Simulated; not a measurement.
C$_{4}$H$_{9}$NSi$_{2}$

Input file:

```
crystal:
  periodic: [false, false, false]
  atoms:
    - {symbol: C, position_ang: [-1.410038, -2.466719, -1.214265]}
    - {symbol: C, position_ang: [-0.990758, -1.330545, -1.086334]}
    - {symbol: C, position_ang: [-1.761284, 1.449516, -0.298007]}
    - {symbol: C, position_ang: [-2.997121, 0.991169, -0.068580]}
    - {symbol: "N", position_ang: [0.961535, 0.461560, 0.270886]}
    - {symbol: Si, position_ang: [-0.343271, 0.385100, -0.873493]}
    - {symbol: Si, position_ang: [2.678353, 0.421815, -0.019605]}
    - {symbol: H, position_ang: [-1.774897, -3.471859, -1.331743]}
    - {symbol: H, position_ang: [0.214179, 0.836684, -2.180051]}
    - {symbol: H, position_ang: [-1.558575, 2.516179, -0.130420]}
    - {symbol: H, position_ang: [-3.806232, 1.645149, 0.275956]}
    - {symbol: H, position_ang: [-3.251508, -0.064231, -0.219813]}
    - {symbol: H, position_ang: [0.676307, 0.353244, 1.241821]}
    - {symbol: H, position_ang: [2.896730, 0.776772, -1.451958]}
    - {symbol: H, position_ang: [3.296373, -0.917142, 0.242575]}
    - {symbol: H, position_ang: [3.377501, 1.410303, 0.859244]}
basis:
  gaussian: {orbitals: def2-SVPD}
hamiltonian: {xc: {name: PBE0}}
output: {forces: true, orbitals: {seedname: orbitals}}
```

Command:

```sh
dft run input.yaml --threads 2 --pin off --max-ram 5220MiB --events-out events.jsonl --progress --plain --runs-dir runs
```

Geometry: PBE0-D3(BJ)/def2-SVP.

Level of theory: isolated molecule in a Gaussian basis; Kohn-Sham density functional theory, functional PBE0.

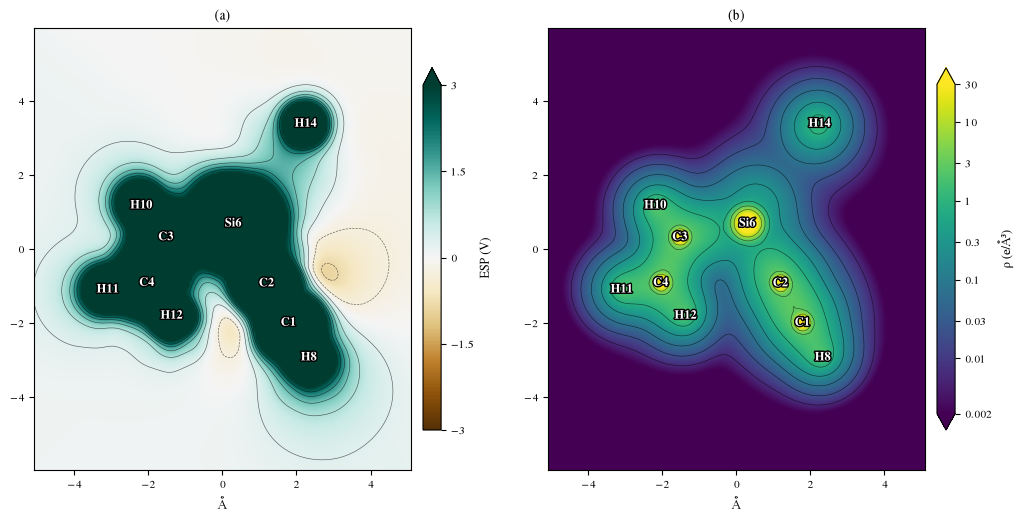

Figure 1. (a) electrostatic potential; (b) total electron density on the plane of atoms H11, C4 and H12.

**What do the fields say about this system?**

- The plane passes through C, Si and H nuclei.
- C–C (1.22 Å): the density is about 2.7 e/Å³ at the midpoint.
- C–Si (1.85 Å): ρ at the midpoint is about 0.94 e/Å³.
- C–C (1.34 Å): the density is about 2.3 e/Å³ at the midpoint.
- C–H (1.08 Å): ρ is about 2 e/Å³ halfway.
- In this plane, outside the dense part of the molecule, the potential is most negative (−0.9 V) near C2.

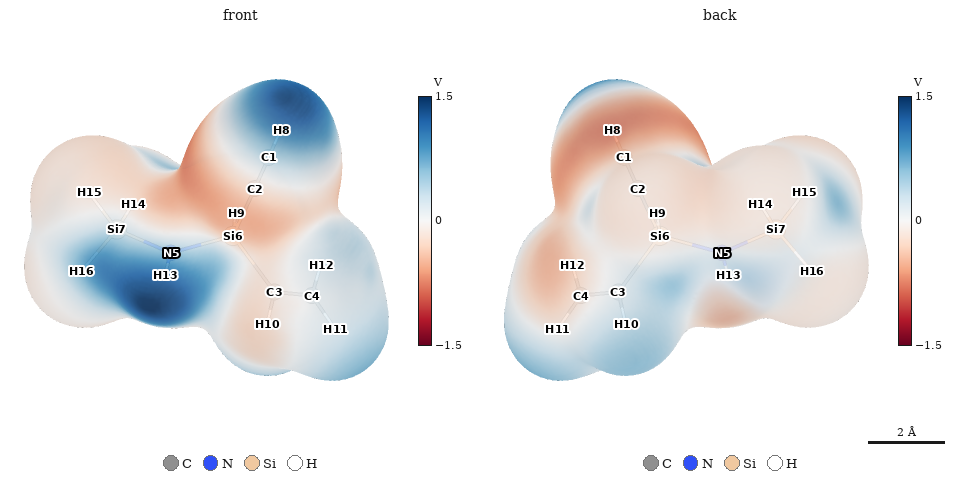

Figure 2. The electrostatic potential painted on the density surface at 0.001 e/bohr³, seen from the front and from behind; red is negative and blue positive.

**Describe the electrostatic potential map.**

The most negative region (about −0.7 V) lies over C1 and C2, the most positive (about +1.4 V) over H8 and H13.

**What dipole moment does the calculation give?**

Its dipole moment is 1.43 D.

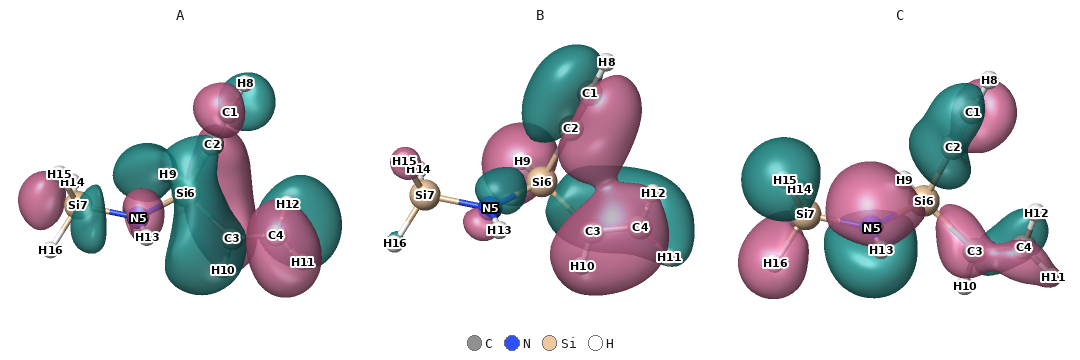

Figure 3. Three frontier orbitals at ±0.06 Å⁻³ᐟ² (teal and pink are the two phases), in no order.

**Which picture is the HOMO−1, the HOMO and the LUMO?**

B is the HOMO−1 (−8.12 eV). By Hirshfeld shares it lies mainly on C3 (about 25 %), C4 (about 25 %), C1 (about 10 %), C2 (about 10 %) and Si6 (about 10 %). C is the HOMO (−7.52 eV). Its weight (Hirshfeld) is mainly on N5 (about 45 %), Si7 (about 10 %), H15 (about 10 %) and C2 (about 5 %). A is the LUMO (−0.79 eV). Its weight (Hirshfeld) is mainly on C4 (about 30 %), C3 (about 20 %) and Si6 (about 15 %).

**What is the HOMO–LUMO gap?**

6.73 eV between the orbital energies.

The run behind this (16 atoms in its input) took 7.5 s of wall time on 2 threads of Intel Xeon 6975P-C (Granite Rapids). The host was shared, and the program was a development build.
